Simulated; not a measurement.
Geometry relaxation of C2H3OS (charge −1) (part 3 of 3)

The same run, continued: C2H3OS, charge −1; RKS PBE-D4/def2-SVPD.

Geometry of the input (Å):
```
C  1.5016  -0.9871  0.3554
C  0.3336  -0.7814  0.0364
O  -0.1486  0.6708  0.0045
S  -0.8510  -1.9630  -0.3839
H  -0.8728  0.7892  0.6388
H  0.5830  1.2689  0.2237
H  -0.5031  0.8841  -0.8728
```

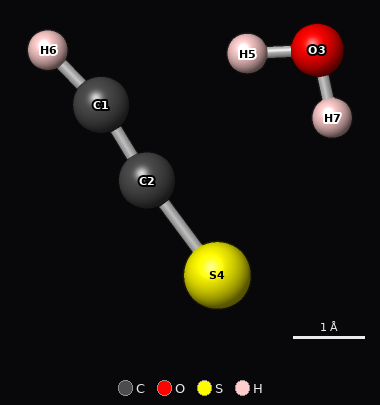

**Figure 1.** The geometry at step 39 of the log (ball-and-stick view, seen on its broad side; atoms are numbered from 1 in the order of the input).

### Trajectory as extended XYZ, continued
```
7
Properties=species:S:1:pos:R:3:forces:R:3 step=28 energy=-14989.93285 accepted=F
C     1.0753   -0.3919    0.4873    0.1130   0.0116   0.0625
C     0.3266   -1.3035    0.0465    0.0919   0.0293   0.0655
O    -0.8223    1.7477   -0.3149   -1.5512  -1.0537  -0.5375
S    -0.7553   -2.3930   -0.5742   -0.0268   0.0232  -0.0142
H    -0.1427    1.0674   -0.0332   -0.0047  -0.0636  -0.0238
H     1.9501    0.0190    0.9861   -0.1606  -0.0786  -0.0973
H    -1.5890    1.1358   -0.5953    1.5384   1.1318   0.5448
7
Properties=species:S:1:pos:R:3:forces:R:3 step=29 energy=-14989.98046
C     1.0423   -0.4036    0.4780    0.0095   0.0211   0.0061
C     0.3326   -1.3534    0.0551   -0.0428  -0.0376  -0.0227
O    -0.8544    1.7783   -0.2286   -0.0045  -0.0021  -0.0103
S    -0.7152   -2.4940   -0.5356    0.0284   0.0504   0.0148
H    -0.1967    1.0739    0.0496    0.0132  -0.0155   0.0007
H     1.9352    0.0399    0.8999    0.0026  -0.0062   0.0046
H    -1.5012    1.2403   -0.7163   -0.0063  -0.0103   0.0068
7
Properties=species:S:1:pos:R:3:forces:R:3 step=30 energy=-14989.98387
C     1.0720   -0.3955    0.4926   -0.0476  -0.0601  -0.0240
C     0.3300   -1.3142    0.0554    0.0080   0.0000   0.0016
O    -0.8675    1.7452   -0.2570   -0.0575  -0.0989  -0.0390
S    -0.7566   -2.4081   -0.5560    0.0359   0.0659   0.0226
H    -0.1896    1.0667    0.0371   -0.0110   0.0302  -0.0188
H     1.9713    0.0210    0.9267    0.0065   0.0047   0.0069
H    -1.5171    1.1662   -0.6967    0.0656   0.0583   0.0507
7
Properties=species:S:1:pos:R:3:forces:R:3 step=31 energy=-14989.98361 accepted=F
C     1.1204   -0.3907    0.5122   -0.1867  -0.2266  -0.1269
C     0.3273   -1.2591    0.0550    0.1442   0.1129   0.0782
O    -0.9074    1.6981   -0.2884   -0.0375  -0.4367  -0.1093
S    -0.8192   -2.2791   -0.5850    0.1065   0.1416   0.0628
H    -0.1613    1.0813   -0.0068   -0.2882   0.1606  -0.0724
H     2.0234   -0.0150    0.9778   -0.0486  -0.0159  -0.0211
H    -1.5405    1.0459   -0.6626    0.3103   0.2640   0.1886
7
Properties=species:S:1:pos:R:3:forces:R:3 step=32 energy=-14989.98600
C     1.0961   -0.3942    0.5012   -0.0363  -0.0489  -0.0105
C     0.3313   -1.2886    0.0548    0.0270   0.0205   0.0176
O    -0.8798    1.7240   -0.2849   -0.0233  -0.1494   0.0079
S    -0.7842   -2.3439   -0.5693    0.0013   0.0297   0.0022
H    -0.1876    1.0687    0.0295   -0.0493   0.0738  -0.0614
H     1.9973    0.0026    0.9489    0.0057   0.0095   0.0036
H    -1.5305    1.1130   -0.6781    0.0749   0.0649   0.0405
7
Properties=species:S:1:pos:R:3:forces:R:3 step=33 energy=-14989.98386 accepted=F
C     1.1125   -0.3929    0.5201    0.0463  -0.0159  -0.0266
C     0.3290   -1.2631    0.0607    0.0271   0.0221   0.0041
O    -0.9149    1.6955   -0.2645    0.1681  -0.2694  -0.0797
S    -0.8133   -2.2776   -0.5818   -0.0137   0.0101  -0.0032
H    -0.1629    1.0710   -0.0197   -0.2555   0.1767   0.0282
H     2.0230   -0.0122    0.9655   -0.0390  -0.0058  -0.0037
H    -1.5307    1.0606   -0.6781    0.0668   0.0822   0.0810
7
Properties=species:S:1:pos:R:3:forces:R:3 step=34 energy=-14989.98758
C     1.1085   -0.3951    0.5071   -0.0160  -0.0382  -0.0070
C     0.3331   -1.2773    0.0561    0.0161   0.0258   0.0135
O    -0.8912    1.7121   -0.2903    0.0199  -0.1231   0.0173
S    -0.7986   -2.3107   -0.5752   -0.0060   0.0158  -0.0028
H    -0.1852    1.0702    0.0189   -0.0628   0.0738  -0.0490
H     2.0109   -0.0064    0.9592    0.0038   0.0102   0.0037
H    -1.5348    1.0885   -0.6736    0.0450   0.0357   0.0243
7
Properties=species:S:1:pos:R:3:forces:R:3 step=35 energy=-14989.98897
C     1.1192   -0.3948    0.5119    0.0125  -0.0307   0.0003
C     0.3336   -1.2652    0.0568    0.0004   0.0238   0.0063
O    -0.9017    1.6984   -0.2935    0.0600  -0.0795   0.0234
S    -0.8140   -2.2776   -0.5809   -0.0026   0.0122  -0.0022
H    -0.1812    1.0712    0.0098   -0.0769   0.0680  -0.0355
H     2.0225   -0.0128    0.9683   -0.0068   0.0059  -0.0011
H    -1.5356    1.0623   -0.6701    0.0134   0.0003   0.0087
7
Properties=species:S:1:pos:R:3:forces:R:3 step=36 energy=-14989.99073
C     1.1367   -0.3960    0.5202   -0.0008  -0.0544  -0.0089
C     0.3356   -1.2481    0.0583   -0.0131   0.0357   0.0010
O    -0.9156    1.6804   -0.3071    0.1005  -0.0512   0.0491
S    -0.8357   -2.2283   -0.5900    0.0165   0.0201   0.0086
H    -0.1808    1.0750    0.0032   -0.1006   0.0712  -0.0471
H     2.0420   -0.0252    0.9808    0.0012   0.0102   0.0030
H    -1.5394    1.0235   -0.6631   -0.0037  -0.0317  -0.0058
7
Properties=species:S:1:pos:R:3:forces:R:3 step=37 energy=-14989.99224
C     1.1574   -0.4135    0.5269   -0.0018   0.0237  -0.0001
C     0.3369   -1.2396    0.0593   -0.0126  -0.0052  -0.0048
O    -0.9265    1.6739   -0.3118    0.0530  -0.0114   0.0284
S    -0.8461   -2.2007   -0.5929   -0.0546  -0.0218  -0.0284
H    -0.1887    1.0789   -0.0005   -0.0392   0.0226  -0.0206
H     2.0530   -0.0265    0.9866    0.0631   0.0307   0.0338
H    -1.5434    1.0091   -0.6653   -0.0081  -0.0386  -0.0082
7
Properties=species:S:1:pos:R:3:forces:R:3 step=38 energy=-14989.99689
C     1.2029   -0.4258    0.5430   -0.2134  -0.1763  -0.1207
C     0.3374   -1.1997    0.0606    0.1529   0.1391   0.0885
O    -0.9596    1.6313   -0.3319    0.0479  -0.0172   0.0197
S    -0.8977   -2.0890   -0.6104    0.0402   0.0532   0.0233
H    -0.1907    1.0853   -0.0134   -0.0964   0.0256  -0.0383
H     2.0956   -0.0438    1.0139    0.0221   0.0007   0.0099
H    -1.5453    0.9232   -0.6596    0.0466  -0.0251   0.0175
7
Properties=species:S:1:pos:R:3:forces:R:3 step=39 energy=-14989.99855
C     1.2597   -0.4437    0.5563    0.0136  -0.0567   0.0123
C     0.3370   -1.1327    0.0615   -0.1082  -0.0960  -0.0500
O    -1.0052    1.5647   -0.3622    0.0639  -0.1974   0.0304
S    -0.9710   -1.9198   -0.6303    0.2689   0.1656   0.1393
H    -0.1949    1.0966   -0.0198   -0.3099   0.1091  -0.1406
H     2.1491   -0.0700    1.0494   -0.1423  -0.0703  -0.0873
H    -1.5321    0.7862   -0.6528    0.2139   0.1456   0.0959
7
Properties=species:S:1:pos:R:3:forces:R:3 step=40 energy=-14990.00408
C     1.2847   -0.4749    0.5685   -0.2619  -0.1897  -0.1395
C     0.3464   -1.1431    0.0717    0.0618   0.1217   0.0308
O    -1.0655    1.5750   -0.3607    0.1941  -0.3488  -0.0223
S    -0.9805   -1.8866   -0.6249    0.1728   0.0894   0.0821
H    -0.2240    1.1689   -0.0252   -0.2260   0.1631  -0.0404
H     2.1749   -0.1021    1.0477    0.0363  -0.0049   0.0151
H    -1.4934    0.7442   -0.6749    0.0229   0.1693   0.0742
7
Properties=species:S:1:pos:R:3:forces:R:3 step=41 energy=-14989.93228 accepted=F
C     1.3268   -0.5261    0.6001   -0.9431  -0.4873  -0.4438
C     0.3544   -1.1279    0.0747    0.5959   0.3933   0.2893
O    -1.0840    1.5778   -0.5067    0.3245  -1.6992   0.8333
S    -0.9897   -1.8004   -0.6512   -0.0003   0.0209   0.0751
H    -0.2946    1.2613    0.0403   -0.7107   0.5148  -0.7363
H     2.2242   -0.1518    1.0435    0.3114   0.1031   0.1556
H    -1.4944    0.6485   -0.5983    0.4222   1.1543  -0.1733
7
Properties=species:S:1:pos:R:3:forces:R:3 step=42 energy=-14989.99763 accepted=F
C     1.3145   -0.5090    0.5807   -0.7146  -0.3727  -0.3476
C     0.3475   -1.1283    0.0696    0.4283   0.2609   0.2139
O    -1.0704    1.5699   -0.4310    0.0888  -0.5832   0.1969
S    -0.9889   -1.8389   -0.6377    0.0731   0.0591   0.0646
H    -0.2557    1.2082    0.0057   -0.2416   0.1944  -0.2215
H     2.1946   -0.1176    1.0506    0.2045   0.0615   0.1034
H    -1.4990    0.6971   -0.6357    0.1615   0.3800  -0.0097
7
Properties=species:S:1:pos:R:3:forces:R:3 step=43 energy=-14990.00854
C     1.3009   -0.4890    0.5803   -0.1378  -0.0880  -0.0723
C     0.3516   -1.1298    0.0746    0.0620   0.0729   0.0299
O    -1.0782    1.5674   -0.3789    0.1039  -0.1664  -0.0009
S    -0.9803   -1.8513   -0.6260    0.0473   0.0176   0.0213
H    -0.2421    1.1752   -0.0269   -0.1117   0.0983  -0.0217
H     2.1976   -0.1230    1.0523    0.0280  -0.0018   0.0126
H    -1.5068    0.7320   -0.6731    0.0082   0.0674   0.0311
7
Properties=species:S:1:pos:R:3:forces:R:3 step=44 energy=-14990.01127
C     1.3146   -0.5013    0.5893   -0.0172  -0.0222  -0.0096
C     0.3553   -1.1172    0.0762    0.0199   0.0153   0.0107
O    -1.1114    1.5551   -0.4060    0.0120   0.0166   0.0062
S    -0.9872   -1.8123   -0.6288   -0.0025  -0.0063  -0.0018
H    -0.2630    1.2368   -0.0254   -0.0098   0.0118  -0.0029
H     2.2244   -0.1634    1.0584    0.0065   0.0018   0.0029
H    -1.4901    0.6837   -0.6613   -0.0090  -0.0170  -0.0053
7
Properties=species:S:1:pos:R:3:forces:R:3 step=45 energy=-14989.99853 accepted=F
C     1.3506   -0.5346    0.6125    0.2117   0.0556   0.0988
C     0.3672   -1.0907    0.0820    0.0477  -0.0410   0.0303
O    -1.1922    1.5310   -0.4630    0.3478  -0.3208   0.2114
S    -0.9994   -1.7239   -0.6321   -0.0833  -0.0641  -0.0394
H    -0.3156    1.3740   -0.0264   -0.5673  -0.0126  -0.3119
H     2.2904   -0.2581    1.0730   -0.1490  -0.0186  -0.0689
H    -1.4585    0.5837   -0.6436    0.1924   0.4015   0.0797
7
Properties=species:S:1:pos:R:3:forces:R:3 step=46 energy=-14990.01038 accepted=F
C     1.3326   -0.5184    0.6007    0.0880   0.0257   0.0419
C     0.3616   -1.1057    0.0792    0.0161  -0.0175   0.0113
O    -1.1511    1.5450   -0.4328    0.0652  -0.0462   0.0498
S    -0.9921   -1.7716   -0.6302   -0.0526  -0.0331  -0.0261
H    -0.2885    1.3037   -0.0269   -0.1402  -0.0066  -0.0798
H     2.2561   -0.2090    1.0655   -0.0394  -0.0014  -0.0181
H    -1.4759    0.6374   -0.6534    0.0629   0.0790   0.0210
7
Properties=species:S:1:pos:R:3:forces:R:3 step=47 energy=-14990.01151
C     1.3236   -0.5111    0.5939   -0.0230  -0.0225  -0.0132
C     0.3589   -1.1156    0.0778    0.0352   0.0193   0.0196
O    -1.1301    1.5546   -0.4169    0.0282  -0.0369   0.0159
S    -0.9882   -1.7998   -0.6290   -0.0158  -0.0072  -0.0077
H    -0.2746    1.2691   -0.0265   -0.0554   0.0075  -0.0289
H     2.2373   -0.1822    1.0616    0.0088   0.0061   0.0048
H    -1.4843    0.6665   -0.6586    0.0220   0.0337   0.0095
7
Properties=species:S:1:pos:R:3:forces:R:3 step=48 energy=-14990.01157
C     1.3260   -0.5165    0.5948   -0.0496  -0.0271  -0.0260
C     0.3592   -1.1168    0.0780    0.0345   0.0181   0.0176
O    -1.1312    1.5549   -0.4168    0.0283  -0.0212   0.0159
S    -0.9891   -1.7990   -0.6296   -0.0071  -0.0017  -0.0025
H    -0.2753    1.2716   -0.0264   -0.0501   0.0038  -0.0260
H     2.2366   -0.1791    1.0610    0.0270   0.0089   0.0140
H    -1.4835    0.6663   -0.6587    0.0170   0.0192   0.0069
7
Properties=species:S:1:pos:R:3:forces:R:3 step=49 energy=-14990.01166
C     1.3321   -0.5208    0.5970   -0.0285  -0.0176  -0.0152
C     0.3625   -1.1155    0.0795    0.0083   0.0127   0.0049
O    -1.1373    1.5552   -0.4188    0.0176  -0.0230   0.0087
S    -0.9898   -1.7900   -0.6292    0.0036  -0.0035   0.0020
H    -0.2817    1.2722   -0.0294   -0.0190   0.0130  -0.0092
H     2.2433   -0.1850    1.0637    0.0169   0.0054   0.0088
H    -1.4864    0.6653   -0.6606    0.0011   0.0129   0.0000
```

### Results in brief

| quantity | value |
| --- | --- |
| outcome | converged |
| total energy | −14990.0117 eV |
| mean-field energy | −14989.8751 eV |
| dispersion energy | −0.1366 eV |
| SCF solution under orbital rotations | stable |
| largest force (length of the vector) at the end | 0.037 eV/Å |
| hardware | 2 threads of Intel Xeon @ 2.50GHz, 11 GiB of memory available, shared host |
| wall time | 1.7 min (CPU time 3.2 min) |
| peak memory | 0.23 GiB |
